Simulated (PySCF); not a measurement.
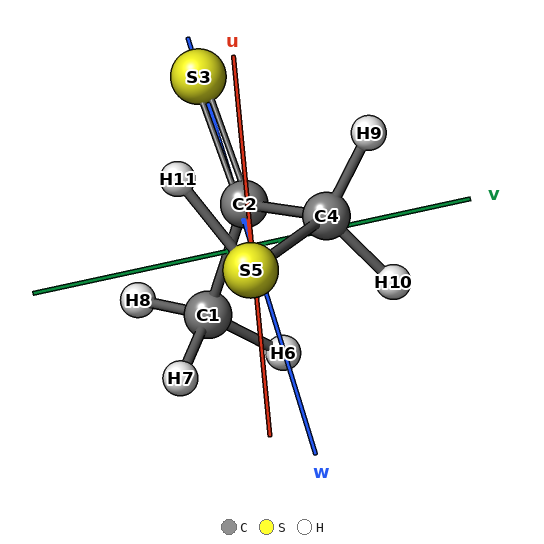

The lines u, v and w are the principal axes of the static dipole polarisability. The geometry was computed by an optimisation with PBE0-D3(BJ)/def2-SVP. No frequency run is at hand to confirm it as a minimum. Level of theory: PBE0/def2-TZVP (PySCF 2.14.0).

**Along which axis is the molecule most polarisable, and along which least?**

Most along w (close to the long direction S3···S5), least along v.

**Give the three principal values.**

u 70.9, v 57.9, w 96.1 bohr³; mean 75.0, anisotropy 33.6 bohr³.

The TDDFT PBE0/def2-TZVP run behind this (11 atoms in its input) needed 21 s on one thread (processor not recorded).
